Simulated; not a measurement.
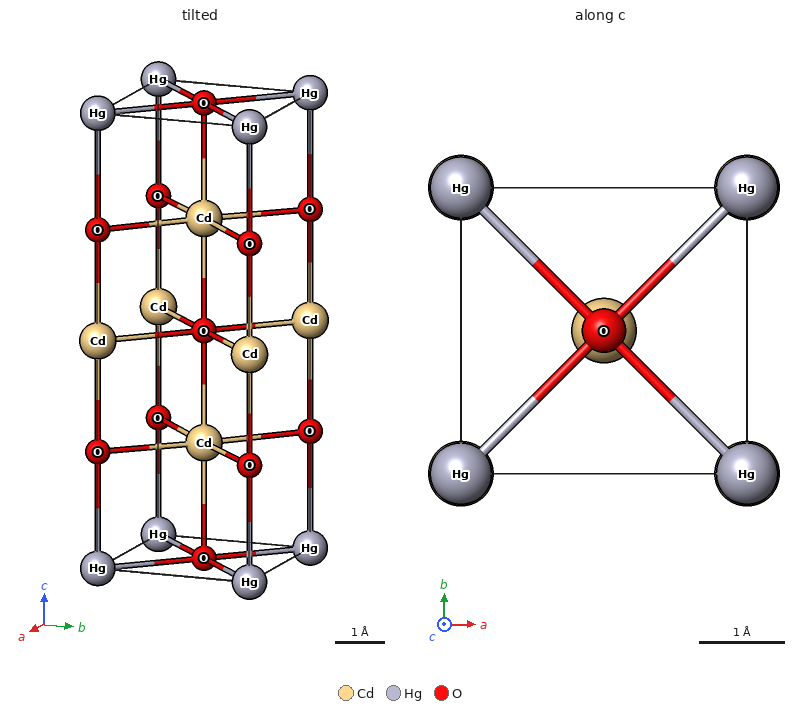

Structure drawing (ball-and-stick), viewed slightly off an axis and along the c axis. The wireframe shows the conventional unit cell. Cell: a = 3.39 Å, b = 3.39 Å, c = 9.69 Å, α = 90.00°, β = 90.00°, γ = 90.00°.

Origin of the cell: a structure type filled with these elements by a generator (whether the compound takes this form wasn't checked). Earlier steps of the study may have refined or changed the cell and positions. The program was used for an electronic-structure calculation on it.

> Caption:

It has the composition Cd3HgO4. It belongs to space group P4/mmm (No. 123) and has a primitive tetragonal lattice. Content of the cell: 3 Cd, 1 Hg, 4 O (Z = 1). Each Cd atom is coordinated by six O in an octahedral arrangement at about 2.4 to 2.5 Å. About every Hg there are six O in an octahedral arrangement at about 2.4 to 2.5 Å. O takes three kinds of site: 2g with five Cd and one Hg in an octahedral arrangement (about 2.4 Å to Cd, 2.5 Å to Hg); 1d with six Cd in an octahedral arrangement at about 2.4 Å; 1c with four Hg and two Cd in an octahedral arrangement (about 2.4 Å to Hg, 2.5 Å to Cd). The bonds build a three-dimensional framework.

All computed values are from DFT PBE, scalar-relativistic, plane waves, PAW. Settings: a cutoff energy of 420 eV, a 12×12×4 k-point grid, Gaussian smearing of 0.1 eV, no spin polarisation.

> Classify it as metallic or gapped, with the value.

A metal: bands cross the Fermi level.

> What net charge does each kind of atom have (Bader)?

Cd +1.17 e; Hg +0.90 e; O -1.17 to -0.99 e.

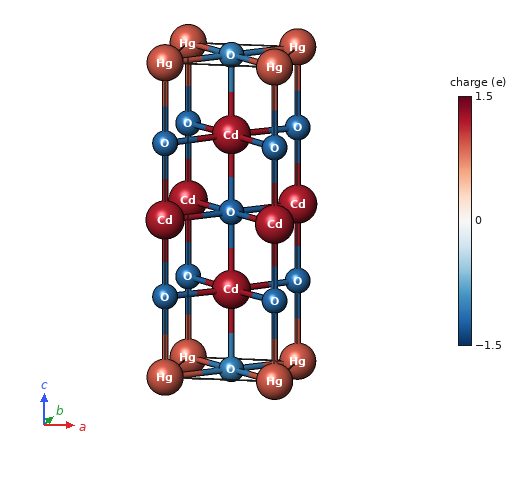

The atoms coloured by those charges. The run's cell of 8 atoms is drawn.

> Is this an equilibrium geometry for the method given?

Yes. All forces vanish to within 0.01 eV/Å. The pressure is 0.0 GPa, close to zero.

Timing: the PBE single point behind this (8 atoms in its input) needed 68 s (wall time) on one thread of Intel Xeon 6975P-C (Granite Rapids), with a peak memory of 0.92 GiB. The command was `dft run input.yaml --threads 1 --pin off --max-ram 2560MiB --backend cpu --events-out ev --progress --plain --runs-dir out`. The host was shared, so the time is rough. The program was a development build.
